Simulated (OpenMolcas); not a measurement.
**B3P86/def2-TZVP run of H4N2 (hydrazine)**

Aim: the vertical ionisation energy of H4N2 (hydrazine) at B3P86/def2-TZVP, from 2 runs. 

Program for the calculation: OpenMolcas 26.06.

### 1 The system as given

H4N2 has 6 atoms, charge 0, and is taken as a singlet. SMILES: `NN`. The coordinates come from a PBE0-D4/def2-TZVP relaxation.

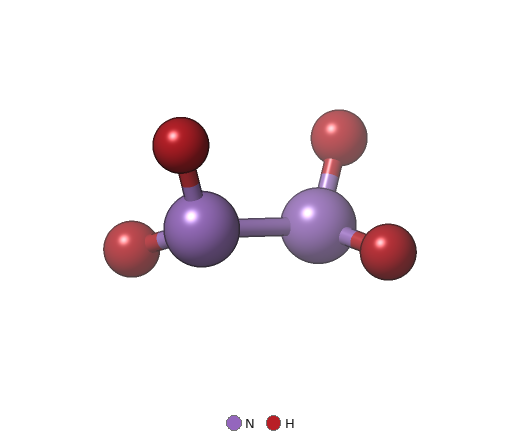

The structure, seen from a chosen angle (nitrogen purple, hydrogen red).

### 2 The energy at B3P86/def2-TZVP

Input file job.input:

```
>>> EXPORT MOLCAS_PRINT=2

&GATEWAY
  BASLIB
  $CurrDir
  COORD
  6
  bohr
  N     -0.25530200    -1.32602082     0.37019735
  N      0.84527450     1.10322211     0.16988638
  H     -2.03372326    -1.39386199    -0.34109557
  H      0.82902285    -2.55528767    -0.60981462
  H      0.19634254     2.08758045    -1.34113863
  H      0.41857434     2.08417894     1.75196509
  BASIS
  def2-TZVP
  GROUP
  NoSym

&SEWARD

&SCF
  KSDFT
  HYB_GGA_XC_B3P86
  PRORBITALS
  1 1
```

The basis set def2-TZVP is read from a file made from the Basis Set Exchange's data (not shown).

The run is started by

```
$ export MOLCAS_MEM=1860
$ pymolcas job.input > job.log
```

Standard output:

```text
--- Start Module: gateway ---

                                              &GATEWAY

                       available to each process: 1.9 GB of memory, 1 thread

 Basis Set     1 Label: N.DEF2-TZVP
 Basis set is read from library:.
 basistype.tbl is not found

 Basis Set     2 Label: H.DEF2-TZVP
 Basis set is read from library:.
 basistype.tbl is not found

++    Symmetry information:
      ---------------------

                    Character Table for C1

                             E
                    a        1  x, y, xy, Rz, z, xz, Ry, yz, Rx, I
--

++    Basis set information:
      ----------------------

      Basis set label: N.DEF2-TZVP.........

      Electronic valence basis set:
      ------------------
      Associated Effective Charge   7.000000 au
      Associated Actual Charge      7.000000 au
      Nuclear Model: Point charge

      Shell  nPrim  nBasis  Cartesian Spherical Contaminant
         s      11       5        X
         p       6       3        X
         d       2       2                 X
         f       1       1                 X

      Basis set label: H.DEF2-TZVP.........

      Electronic valence basis set:
      ------------------
      Associated Effective Charge   1.000000 au
      Associated Actual Charge      1.000000 au
      Nuclear Model: Point charge

[... 122 lines left out ...]
      Nuclear repulsion energy =   41.83371101
[... 62 lines left out ...]
++ Convergence information
                                   [...]      iterations: Energy and convergence statistics
[... 14 lines left out ...]
       Convergence after  10 Iterations
[... 3 lines left out ...]
 *                                             SCF/KS-DFT Program, Final results                                             *
 *                                                       Final Results                                                       *
[... 30 lines left out ...]
          Orbital           21        22        23        24
          Energy            0.4602    0.4902    0.4961    0.5184
          Occ. No.          0.0000    0.0000    0.0000    0.0000

--

++    Molecular charges:
      ------------------

      Mulliken charges per centre and basis function type
      ---------------------------------------------------

                N1      N2      H3      H4      H5      H6
      1s       3.5373  3.5373  0.7512  0.7329  0.7512  0.7329
      2px      1.0872  1.7468  0.0168  0.0099  0.0129  0.0126
      2pz      1.7511  1.1289  0.0134  0.0148  0.0137  0.0146
[... 15 lines of this table left out ...]
      N-E     -0.4434 -0.4434  0.2125  0.2309  0.2125  0.2309

      Total electronic charge=   18.000000

      Total            charge=   -0.000000
--

++    Molecular properties:
      ---------------------

      Charge (e):
                      =   -0.0000
      Dipole Moment (debye):
      Origin of the operator (angstrom)=    0.1266   -0.0478    0.1159
                   X= -1.4372E+00               Y=  5.4266E-01               Z= -1.3158E+00           Total=  2.0227E+00
      Quadrupole Moment (debye*angstrom):
      Origin of the operator (angstrom)=    0.1266   -0.0478    0.1159
                  XX= -1.4008E+01              XY= -1.1065E+00              XZ=  7.0057E-01              YY= -1.1337E+01
                  YZ=  1.8732E+00              ZZ= -1.2941E+01
      In traceless form (debye*angstrom)
                  XX= -1.8686E+00              XY= -1.6597E+00              XZ=  1.0509E+00              YY=  2.1373E+00
                  YZ=  2.8099E+00              ZZ= -2.6868E-01
--

--- Stop Module: scf /rc=_RC_ALL_IS_WELL_ ---
--- Module scf spent 5 seconds ---

.##################.
.# Happy landing! #.
.##################.

    Timing: Wall=7.84 User=6.09 System=1.54
```

It took 8.1 s on 1 thread of Arm Neoverse V2, shared host; peak memory 0.47 GiB.

### 3 The doublet cation, same level

Input file job.inp:

```
>>> EXPORT MOLCAS_PRINT=2

&GATEWAY
  BasLib=$CurrDir
  Coord
  6
  bohr
  N     -0.25530200    -1.32602082     0.37019735
  N      0.84527450     1.10322211     0.16988638
  H     -2.03372326    -1.39386199    -0.34109557
  H      0.82902285    -2.55528767    -0.60981462
  H      0.19634254     2.08758045    -1.34113863
  H      0.41857434     2.08417894     1.75196509
  Basis=def2-TZVP
  Group=NoSym

&SEWARD

&SCF
  UHF
  Charge=1
  Spin=2
  KSDFT=HYB_GGA_XC_B3P86
  PrOrbitals=1 1
```

The basis set def2-TZVP is read from a file made from the Basis Set Exchange's data (not shown).

The run is started by

```
$ export MOLCAS_MEM=1860
$ pymolcas job.inp > job.log
```

Standard output:

```text
--- Start Module: gateway ---

                                              &GATEWAY

                       available to each process: 1.9 GB of memory, 1 thread

 Basis Set     1 Label: N.DEF2-TZVP
 Basis set is read from library:.
 basistype.tbl is not found

 Basis Set     2 Label: H.DEF2-TZVP
 Basis set is read from library:.
 basistype.tbl is not found

++    Symmetry information:
      ---------------------

                    Character Table for C1

                             E
                    a        1  x, y, xy, Rz, z, xz, Ry, yz, Rx, I
--

++    Basis set information:
      ----------------------

      Basis set label: N.DEF2-TZVP.........

      Electronic valence basis set:
      ------------------
      Associated Effective Charge   7.000000 au
      Associated Actual Charge      7.000000 au
      Nuclear Model: Point charge

      Shell  nPrim  nBasis  Cartesian Spherical Contaminant
         s      11       5        X
         p       6       3        X
         d       2       2                 X
         f       1       1                 X

      Basis set label: H.DEF2-TZVP.........

      Electronic valence basis set:
      ------------------
      Associated Effective Charge   1.000000 au
      Associated Actual Charge      1.000000 au
      Nuclear Model: Point charge

[... 119 lines left out ...]
      Nuclear repulsion energy =   41.83371101
[... 63 lines left out ...]
++ Convergence information
                               UHF [...]      iterations: Energy and convergence statistics
[... 21 lines left out ...]
       Convergence after  16 Iterations
[... 3 lines left out ...]
 *                                             SCF/KS-DFT Program, Final results                                             *
 *                                                       Final Results                                                       *
[... 77 lines left out ...]
      Title: Natural orbitals
[... 31 lines left out ...]
          Orbital           71        72        73        74        75        76        77        78        79        80
          Energy            2.5367    4.0327    2.3325    1.6396    4.1736    4.2944    3.1459    2.2482    3.1163    4.4150
          Occ. No.          0.0000    0.0000    0.0000    0.0000    0.0000    0.0000    0.0000    0.0000    0.0000    0.0000

          Orbital           81        82        83        84
          Energy            2.7433    4.1909    5.4304    2.1695
          Occ. No.          0.0000    0.0000    0.0000    0.0000

--

++    Molecular properties:
      ---------------------

      Charge (e):
                      =    1.0000
      Dipole Moment (debye):
      Origin of the operator (angstrom)=    0.1266   -0.0478    0.1159
                   X= -1.3551E+00               Y=  5.1195E-01               Z= -1.2408E+00           Total=  1.9073E+00
      Center of Charge (angstrom)
                     X=   -0.15547858               Y=    0.05875792               Z=   -0.14239864
      Quadrupole Moment (debye*angstrom):
      Origin of the operator (angstrom)=    0.1266   -0.0478    0.1159
                  XX= -9.8589E+00              XY=  2.6245E-01              XZ=  3.4178E-01              YY= -4.9147E+00
                  YZ=  1.6644E+00              ZZ= -9.3321E+00
      In traceless form (debye*angstrom)
                  XX= -2.7355E+00              XY=  3.9368E-01              XZ=  5.1267E-01              YY=  4.6808E+00
                  YZ=  2.4967E+00              ZZ= -1.9453E+00
--

--- Stop Module: scf /rc=_RC_ALL_IS_WELL_ ---
--- Module scf spent 13 seconds ---

.##################.
.# Happy landing! #.
.##################.

    Timing: Wall=15.50 User=11.85 System=2.19
```

Wall time 16 s (1 thread of Arm Neoverse V2, shared host); peak memory 0.47 GiB.

### 4 Results

At B3P86/def2-TZVP:

```
                                          quantity          value
                        singlet H4N2: total energy  -111.95449 Eh
                       singlet H4N2: dipole moment         2.02 D
                         singlet H4N2: HOMO energy       -7.05 eV
                         singlet H4N2: LUMO energy        0.83 eV
                       singlet H4N2: HOMO–LUMO gap        7.88 eV
                      doublet cation: total energy  -111.58245 Eh
doublet cation: HOMO energy (highest over α and β)      -15.29 eV
 doublet cation: LUMO energy (lowest over α and β)      -13.23 eV
                              doublet cation: ⟨S²⟩          0.754
vertical ionisation energy (to the doublet cation)      10.124 eV
```

The vertical ionisation energy comes to 10.12 eV (977 kJ/mol). The negative HOMO energy of the first species, 7.05 eV, lies 3.07 eV below that difference. Mulliken charges (singlet H4N2) run from -0.44 on N1 to +0.23 on H4; they depend strongly on the basis.
